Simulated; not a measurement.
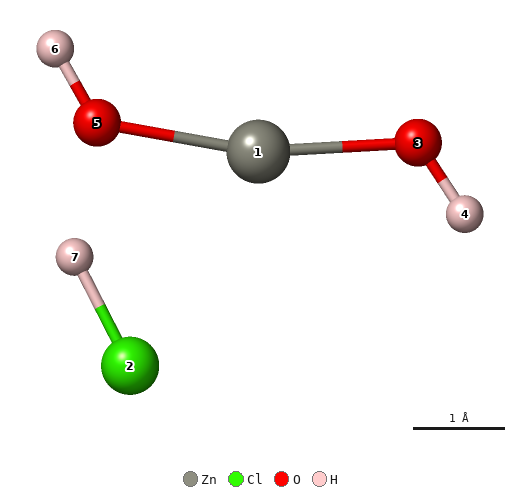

The starting structure (ball-and-stick view, seen on its broad side; atoms are numbered from 1 in the order of the input). Sticks mark near contacts.

# ZnH3ClO2: molecular dynamics (part 1 of 3)

The run: molecular dynamics of ZnH3ClO2. Method and program: RKS BHLYP/def2-SVPD.

It belongs to a series of runs on one base structure; here: dynamics from the highest image of the converged band. Figures and captions count atoms from 1; the log counts them from 0 in places.

Input:
```yaml
crystal:
  periodic: [false, false, false]
  atoms:
    - { symbol: Zn, position_ang: [-0.762007, -0.450002, -0.446913] }
    - { symbol: Cl, position_ang: [0.140083, 0.091612, 2.143633] }
    - { symbol: O, position_ang: [0.281493, -0.465077, -1.886099] }
    - { symbol: H, position_ang: [1.209774, -0.278144, -1.794466] }
    - { symbol: O, position_ang: [-2.136394, -0.530473, 0.744065] }
    - { symbol: H, position_ang: [-3.051843, -0.731956, 0.592436] }
    - { symbol: H, position_ang: [-1.165405, -0.192459, 1.868944] }
basis:
  gaussian: { orbitals: def2-SVPD }
hamiltonian:
  xc: { name: BHLYP }
md:
  timestep: 0.5
  n_steps: 200
  ensemble: nve
  temperature: 300.0
  initial_velocities: maxwell_boltzmann
  seed: 2412
```

Hardware: 4 threads of Arm Neoverse V2, 24 GiB of memory available, shared host.

Launch command:
```bash
dft run input.yaml --threads 4 --pin off --max-ram 5120MiB --backend cpu --events-out ev --progress --plain --runs-dir out
```

Log:
```
Engine: dft, aarch64-unknown-linux-gnu
Functional definition: BHLYP
  parameter a = 0.5
  exchange = (1 - a)*b88_x + a*exact_x
  correlation = lyp_c
1297 factors; integrals over basis functions are off by at most 4.4e-4 eV
mean field evaluation 1: about -65061.8141 eV, gradient 7.1e1 eV
mean field evaluation 2: about -65050.8994 eV, gradient 1.0e2 eV
mean field evaluation 4: about -65070.3675 eV, gradient 4.3e0 eV
mean field evaluation 8: about -65070.5296 eV, gradient 2.4e-1 eV
mean field evaluation 16: about -65070.5297 eV, gradient 6.7e-5 eV
mean field -65070.52968480 eV, -2391.2978595274 hartree, gradient 6.7e-5 eV, S^2 0.000000; 0 other end points of the search recorded, 0 dependent functions left out
the calculation of the forces begins
reference -65070.52986781 eV, -2391.2978662526 hartree; 33, 33 occupied and 98, 98 virtual orbitals, 1297 factors
md step     0: t =     0.00 fs  T =   300.0 K  F+E_penalty+E_count = -65070.52968480 eV  E_kin = 0.193890 eV  conserved = -65070.33579481 eV  (28 SCF iters)
these checks for a lower state are left out or cut short: starts, cluster_reference, orbital_swaps, neighbouring_geometries, increment
1297 factors; integrals over basis functions are off by at most 4.8e-4 eV
mean field -65070.52408969 eV, -2391.2976539106 hartree, gradient 1.9e-5 eV, S^2 0.000000; 0 other end points of the search recorded, 0 dependent functions left out
the calculation of the forces begins
reference -65070.52427269 eV, -2391.2976606360 hartree; 33, 33 occupied and 98, 98 virtual orbitals, 1297 factors
md step     1: t =     0.50 fs  T =   291.7 K  F+E_penalty+E_count = -65070.52408969 eV  E_kin = 0.188542 eV  conserved = -65070.33554763 eV  (35 SCF iters)
[... from here on the SCF iterations and repeated set-up lines of each step are left out, up to the last step ...]
md step     2: t =     1.00 fs  T =   271.0 K  F+E_penalty+E_count = -65070.51027249 eV  E_kin = 0.175151 eV  conserved = -65070.33512132 eV  (35 SCF iters)
md step     3: t =     1.50 fs  T =   247.5 K  F+E_penalty+E_count = -65070.49466704 eV  E_kin = 0.159937 eV  conserved = -65070.33472956 eV  (35 SCF iters)
md step     4: t =     2.00 fs  T =   230.3 K  F+E_penalty+E_count = -65070.48334888 eV  E_kin = 0.148832 eV  conserved = -65070.33451711 eV  (35 SCF iters)
md step     5: t =     2.50 fs  T =   224.5 K  F+E_penalty+E_count = -65070.47965953 eV  E_kin = 0.145113 eV  conserved = -65070.33454621 eV  (35 SCF iters)
md step     6: t =     3.00 fs  T =   229.5 K  F+E_penalty+E_count = -65070.48314793 eV  E_kin = 0.148344 eV  conserved = -65070.33480412 eV  (35 SCF iters)
md step     7: t =     3.50 fs  T =   239.2 K  F+E_penalty+E_count = -65070.48978378 eV  E_kin = 0.154581 eV  conserved = -65070.33520228 eV  (35 SCF iters)
md step     8: t =     4.00 fs  T =   244.3 K  F+E_penalty+E_count = -65070.49345233 eV  E_kin = 0.157882 eV  conserved = -65070.33556994 eV  (35 SCF iters)
md step     9: t =     4.50 fs  T =   236.8 K  F+E_penalty+E_count = -65070.48871138 eV  E_kin = 0.153023 eV  conserved = -65070.33568806 eV  (35 SCF iters)
md step    10: t =     5.00 fs  T =   214.7 K  F+E_penalty+E_count = -65070.47414404 eV  E_kin = 0.138734 eV  conserved = -65070.33540966 eV  (35 SCF iters)
md step    11: t =     5.50 fs  T =   185.0 K  F+E_penalty+E_count = -65070.45439225 eV  E_kin = 0.119557 eV  conserved = -65070.33483487 eV  (35 SCF iters)
md step    12: t =     6.00 fs  T =   161.0 K  F+E_penalty+E_count = -65070.43838095 eV  E_kin = 0.104033 eV  conserved = -65070.33434776 eV  (36 SCF iters)
md step    13: t =     6.50 fs  T =   153.4 K  F+E_penalty+E_count = -65070.43349018 eV  E_kin = 0.099154 eV  conserved = -65070.33433648 eV  (36 SCF iters)
md step    14: t =     7.00 fs  T =   162.6 K  F+E_penalty+E_count = -65070.43988374 eV  E_kin = 0.105073 eV  conserved = -65070.33481037 eV  (35 SCF iters)
md step    15: t =     7.50 fs  T =   177.9 K  F+E_penalty+E_count = -65070.45037335 eV  E_kin = 0.114983 eV  conserved = -65070.33538993 eV  (35 SCF iters)
md step    16: t =     8.00 fs  T =   186.1 K  F+E_penalty+E_count = -65070.45596478 eV  E_kin = 0.120283 eV  conserved = -65070.33568148 eV  (29 SCF iters)
md step    17: t =     8.50 fs  T =   179.9 K  F+E_penalty+E_count = -65070.45181432 eV  E_kin = 0.116243 eV  conserved = -65070.33557125 eV  (35 SCF iters)
md step    18: t =     9.00 fs  T =   160.9 K  F+E_penalty+E_count = -65070.43920930 eV  E_kin = 0.104010 eV  conserved = -65070.33519941 eV  (35 SCF iters)
md step    19: t =     9.50 fs  T =   137.5 K  F+E_penalty+E_count = -65070.42364683 eV  E_kin = 0.088861 eV  conserved = -65070.33478562 eV  (35 SCF iters)
md step    20: t =    10.00 fs  T =   119.1 K  F+E_penalty+E_count = -65070.41148165 eV  E_kin = 0.076978 eV  conserved = -65070.33450362 eV  (36 SCF iters)
md step    21: t =    10.50 fs  T =   112.5 K  F+E_penalty+E_count = -65070.40712315 eV  E_kin = 0.072678 eV  conserved = -65070.33444549 eV  (36 SCF iters)
md step    22: t =    11.00 fs  T =   118.9 K  F+E_penalty+E_count = -65070.41148753 eV  E_kin = 0.076861 eV  conserved = -65070.33462678 eV  (36 SCF iters)
md step    23: t =    11.50 fs  T =   134.2 K  F+E_penalty+E_count = -65070.42173007 eV  E_kin = 0.086740 eV  conserved = -65070.33498985 eV  (36 SCF iters)
md step    24: t =    12.00 fs  T =   149.8 K  F+E_penalty+E_count = -65070.43222356 eV  E_kin = 0.096826 eV  conserved = -65070.33539722 eV  (36 SCF iters)
md step    25: t =    12.50 fs  T =   156.5 K  F+E_penalty+E_count = -65070.43682068 eV  E_kin = 0.101178 eV  conserved = -65070.33564249 eV  (36 SCF iters)
md step    26: t =    13.00 fs  T =   149.4 K  F+E_penalty+E_count = -65070.43209058 eV  E_kin = 0.096559 eV  conserved = -65070.33553140 eV  (36 SCF iters)
md step    27: t =    13.50 fs  T =   131.7 K  F+E_penalty+E_count = -65070.42015844 eV  E_kin = 0.085111 eV  conserved = -65070.33504726 eV  (36 SCF iters)
md step    28: t =    14.00 fs  T =   114.8 K  F+E_penalty+E_count = -65070.40868788 eV  E_kin = 0.074215 eV  conserved = -65070.33447291 eV  (36 SCF iters)
md step    29: t =    14.50 fs  T =   111.7 K  F+E_penalty+E_count = -65070.40645774 eV  E_kin = 0.072215 eV  conserved = -65070.33424270 eV  (36 SCF iters)
md step    30: t =    15.00 fs  T =   127.5 K  F+E_penalty+E_count = -65070.41693943 eV  E_kin = 0.082391 eV  conserved = -65070.33454869 eV  (36 SCF iters)
md step    31: t =    15.50 fs  T =   155.3 K  F+E_penalty+E_count = -65070.43551178 eV  E_kin = 0.100372 eV  conserved = -65070.33513998 eV  (35 SCF iters)
md step    32: t =    16.00 fs  T =   181.8 K  F+E_penalty+E_count = -65070.45310341 eV  E_kin = 0.117522 eV  conserved = -65070.33558145 eV  (35 SCF iters)
md step    33: t =    16.50 fs  T =   196.5 K  F+E_penalty+E_count = -65070.46265885 eV  E_kin = 0.127026 eV  conserved = -65070.33563241 eV  (29 SCF iters)
md step    34: t =    17.00 fs  T =   197.4 K  F+E_penalty+E_count = -65070.46295867 eV  E_kin = 0.127612 eV  conserved = -65070.33534695 eV  (35 SCF iters)
md step    35: t =    17.50 fs  T =   190.5 K  F+E_penalty+E_count = -65070.45806313 eV  E_kin = 0.123133 eV  conserved = -65070.33493041 eV  (35 SCF iters)
md step    36: t =    18.00 fs  T =   185.2 K  F+E_penalty+E_count = -65070.45427101 eV  E_kin = 0.119689 eV  conserved = -65070.33458183 eV  (35 SCF iters)
md step    37: t =    18.50 fs  T =   189.6 K  F+E_penalty+E_count = -65070.45697245 eV  E_kin = 0.122546 eV  conserved = -65070.33442671 eV  (35 SCF iters)
md step    38: t =    19.00 fs  T =   207.4 K  F+E_penalty+E_count = -65070.46857846 eV  E_kin = 0.134068 eV  conserved = -65070.33451027 eV  (35 SCF iters)
md step    39: t =    19.50 fs  T =   236.6 K  F+E_penalty+E_count = -65070.48774337 eV  E_kin = 0.152937 eV  conserved = -65070.33480615 eV  (35 SCF iters)
md step    40: t =    20.00 fs  T =   270.2 K  F+E_penalty+E_count = -65070.50981688 eV  E_kin = 0.174605 eV  conserved = -65070.33521169 eV  (35 SCF iters)
md step    41: t =    20.50 fs  T =   298.6 K  F+E_penalty+E_count = -65070.52855809 eV  E_kin = 0.193012 eV  conserved = -65070.33554613 eV  (35 SCF iters)
md step    42: t =    21.00 fs  T =   314.8 K  F+E_penalty+E_count = -65070.53903291 eV  E_kin = 0.203437 eV  conserved = -65070.33559564 eV  (35 SCF iters)
md step    43: t =    21.50 fs  T =   318.1 K  F+E_penalty+E_count = -65070.54086369 eV  E_kin = 0.205619 eV  conserved = -65070.33524434 eV  (35 SCF iters)
md step    44: t =    22.00 fs  T =   317.4 K  F+E_penalty+E_count = -65070.53976756 eV  E_kin = 0.205126 eV  conserved = -65070.33464116 eV  (35 SCF iters)
md step    45: t =    22.50 fs  T =   326.3 K  F+E_penalty+E_count = -65070.54507214 eV  E_kin = 0.210879 eV  conserved = -65070.33419305 eV  (35 SCF iters)
md step    46: t =    23.00 fs  T =   354.9 K  F+E_penalty+E_count = -65070.56360239 eV  E_kin = 0.229352 eV  conserved = -65070.33425056 eV  (35 SCF iters)
md step    47: t =    23.50 fs  T =   402.0 K  F+E_penalty+E_count = -65070.59457566 eV  E_kin = 0.259808 eV  conserved = -65070.33476778 eV  (35 SCF iters)
md step    48: t =    24.00 fs  T =   456.3 K  F+E_penalty+E_count = -65070.63027654 eV  E_kin = 0.294909 eV  conserved = -65070.33536718 eV  (35 SCF iters)
md step    49: t =    24.50 fs  T =   504.2 K  F+E_penalty+E_count = -65070.66161337 eV  E_kin = 0.325890 eV  conserved = -65070.33572301 eV  (35 SCF iters)
md step    50: t =    25.00 fs  T =   537.4 K  F+E_penalty+E_count = -65070.68314408 eV  E_kin = 0.347348 eV  conserved = -65070.33579647 eV  (29 SCF iters)
md step    51: t =    25.50 fs  T =   554.3 K  F+E_penalty+E_count = -65070.69400746 eV  E_kin = 0.358256 eV  conserved = -65070.33575176 eV  (34 SCF iters)
md step    52: t =    26.00 fs  T =   557.0 K  F+E_penalty+E_count = -65070.69570496 eV  E_kin = 0.359961 eV  conserved = -65070.33574379 eV  (35 SCF iters)
md step    53: t =    26.50 fs  T =   547.7 K  F+E_penalty+E_count = -65070.68977083 eV  E_kin = 0.354000 eV  conserved = -65070.33577081 eV  (35 SCF iters)
md step    54: t =    27.00 fs  T =   529.0 K  F+E_penalty+E_count = -65070.67755802 eV  E_kin = 0.341882 eV  conserved = -65070.33567628 eV  (35 SCF iters)
md step    55: t =    27.50 fs  T =   505.6 K  F+E_penalty+E_count = -65070.66212095 eV  E_kin = 0.326787 eV  conserved = -65070.33533360 eV  (35 SCF iters)
md step    56: t =    28.00 fs  T =   486.8 K  F+E_penalty+E_count = -65070.64954306 eV  E_kin = 0.314628 eV  conserved = -65070.33491511 eV  (35 SCF iters)
md step    57: t =    28.50 fs  T =   481.7 K  F+E_penalty+E_count = -65070.64618517 eV  E_kin = 0.311306 eV  conserved = -65070.33487935 eV  (35 SCF iters)
md step    58: t =    29.00 fs  T =   490.4 K  F+E_penalty+E_count = -65070.65241953 eV  E_kin = 0.316956 eV  conserved = -65070.33546357 eV  (35 SCF iters)
md step    59: t =    29.50 fs  T =   500.6 K  F+E_penalty+E_count = -65070.65979573 eV  E_kin = 0.323539 eV  conserved = -65070.33625668 eV  (35 SCF iters)
md step    60: t =    30.00 fs  T =   495.8 K  F+E_penalty+E_count = -65070.65700458 eV  E_kin = 0.320419 eV  conserved = -65070.33658542 eV  (34 SCF iters)
md step    61: t =    30.50 fs  T =   468.8 K  F+E_penalty+E_count = -65070.63923246 eV  E_kin = 0.302962 eV  conserved = -65070.33627044 eV  (35 SCF iters)
md step    62: t =    31.00 fs  T =   425.5 K  F+E_penalty+E_count = -65070.61073512 eV  E_kin = 0.275007 eV  conserved = -65070.33572834 eV  (35 SCF iters)
md step    63: t =    31.50 fs  T =   377.2 K  F+E_penalty+E_count = -65070.57914331 eV  E_kin = 0.243753 eV  conserved = -65070.33539011 eV  (35 SCF iters)
md step    64: t =    32.00 fs  T =   331.3 K  F+E_penalty+E_count = -65070.54938094 eV  E_kin = 0.214111 eV  conserved = -65070.33526978 eV  (35 SCF iters)
md step    65: t =    32.50 fs  T =   291.1 K  F+E_penalty+E_count = -65070.52329104 eV  E_kin = 0.188168 eV  conserved = -65070.33512341 eV  (35 SCF iters)
md step    66: t =    33.00 fs  T =   260.3 K  F+E_penalty+E_count = -65070.50302950 eV  E_kin = 0.168215 eV  conserved = -65070.33481447 eV  (35 SCF iters)
md step    67: t =    33.50 fs  T =   245.5 K  F+E_penalty+E_count = -65070.49310375 eV  E_kin = 0.158666 eV  conserved = -65070.33443793 eV  (30 SCF iters)
md step    68: t =    34.00 fs  T =   255.1 K  F+E_penalty+E_count = -65070.49904845 eV  E_kin = 0.164839 eV  conserved = -65070.33420929 eV  (35 SCF iters)
md step    69: t =    34.50 fs  T =   293.8 K  F+E_penalty+E_count = -65070.52418687 eV  E_kin = 0.189864 eV  conserved = -65070.33432325 eV  (36 SCF iters)
md step    70: t =    35.00 fs  T =   358.6 K  F+E_penalty+E_count = -65070.56664911 eV  E_kin = 0.231784 eV  conserved = -65070.33486526 eV  (36 SCF iters)
md step    71: t =    35.50 fs  T =   436.9 K  F+E_penalty+E_count = -65070.61812813 eV  E_kin = 0.282376 eV  conserved = -65070.33575242 eV  (35 SCF iters)
md step    72: t =    36.00 fs  T =   508.5 K  F+E_penalty+E_count = -65070.66534091 eV  E_kin = 0.328656 eV  conserved = -65070.33668460 eV  (35 SCF iters)
md step    73: t =    36.50 fs  T =   553.4 K  F+E_penalty+E_count = -65070.69481462 eV  E_kin = 0.357641 eV  conserved = -65070.33717387 eV  (35 SCF iters)
md step    74: t =    37.00 fs  T =   562.3 K  F+E_penalty+E_count = -65070.70021538 eV  E_kin = 0.363416 eV  conserved = -65070.33679917 eV  (35 SCF iters)
md step    75: t =    37.50 fs  T =   545.5 K  F+E_penalty+E_count = -65070.68820071 eV  E_kin = 0.352544 eV  conserved = -65070.33565625 eV  (35 SCF iters)
md step    76: t =    38.00 fs  T =   529.1 K  F+E_penalty+E_count = -65070.67648574 eV  E_kin = 0.341974 eV  conserved = -65070.33451209 eV  (35 SCF iters)
md step    77: t =    38.50 fs  T =   538.9 K  F+E_penalty+E_count = -65070.68249372 eV  E_kin = 0.348297 eV  conserved = -65070.33419692 eV  (35 SCF iters)
md step    78: t =    39.00 fs  T =   582.5 K  F+E_penalty+E_count = -65070.71127779 eV  E_kin = 0.376450 eV  conserved = -65070.33482770 eV  (35 SCF iters)
md step    79: t =    39.50 fs  T =   646.0 K  F+E_penalty+E_count = -65070.75335694 eV  E_kin = 0.417495 eV  conserved = -65070.33586157 eV  (35 SCF iters)
md step    80: t =    40.00 fs  T =   704.9 K  F+E_penalty+E_count = -65070.79226963 eV  E_kin = 0.455584 eV  conserved = -65070.33668561 eV  (35 SCF iters)
md step    81: t =    40.50 fs  T =   738.0 K  F+E_penalty+E_count = -65070.81391277 eV  E_kin = 0.476948 eV  conserved = -65070.33696524 eV  (35 SCF iters)
md step    82: t =    41.00 fs  T =   735.7 K  F+E_penalty+E_count = -65070.81218090 eV  E_kin = 0.475500 eV  conserved = -65070.33668063 eV  (35 SCF iters)
md step    83: t =    41.50 fs  T =   702.2 K  F+E_penalty+E_count = -65070.78983337 eV  E_kin = 0.453803 eV  conserved = -65070.33602988 eV  (35 SCF iters)
md step    84: t =    42.00 fs  T =   650.7 K  F+E_penalty+E_count = -65070.75580497 eV  E_kin = 0.420523 eV  conserved = -65070.33528157 eV  (35 SCF iters)
md step    85: t =    42.50 fs  T =   598.0 K  F+E_penalty+E_count = -65070.72113770 eV  E_kin = 0.386484 eV  conserved = -65070.33465381 eV  (30 SCF iters)
md step    86: t =    43.00 fs  T =   558.8 K  F+E_penalty+E_count = -65070.69544124 eV  E_kin = 0.361170 eV  conserved = -65070.33427128 eV  (35 SCF iters)
md step    87: t =    43.50 fs  T =   542.4 K  F+E_penalty+E_count = -65070.68470664 eV  E_kin = 0.350529 eV  conserved = -65070.33417725 eV  (36 SCF iters)
md step    88: t =    44.00 fs  T =   551.0 K  F+E_penalty+E_count = -65070.69044067 eV  E_kin = 0.356087 eV  conserved = -65070.33435385 eV  (36 SCF iters)
md step    89: t =    44.50 fs  T =   580.5 K  F+E_penalty+E_count = -65070.70987926 eV  E_kin = 0.375151 eV  conserved = -65070.33472788 eV  (36 SCF iters)
md step    90: t =    45.00 fs  T =   622.1 K  F+E_penalty+E_count = -65070.73720640 eV  E_kin = 0.402047 eV  conserved = -65070.33515945 eV  (36 SCF iters)
```

Timing: the BHLYP/def2-SVPD dynamics run behind this (7 atoms in its input) took 6.6 min of wall time on 4 threads of Arm Neoverse V2. The machine was shared, and the program was a development build.
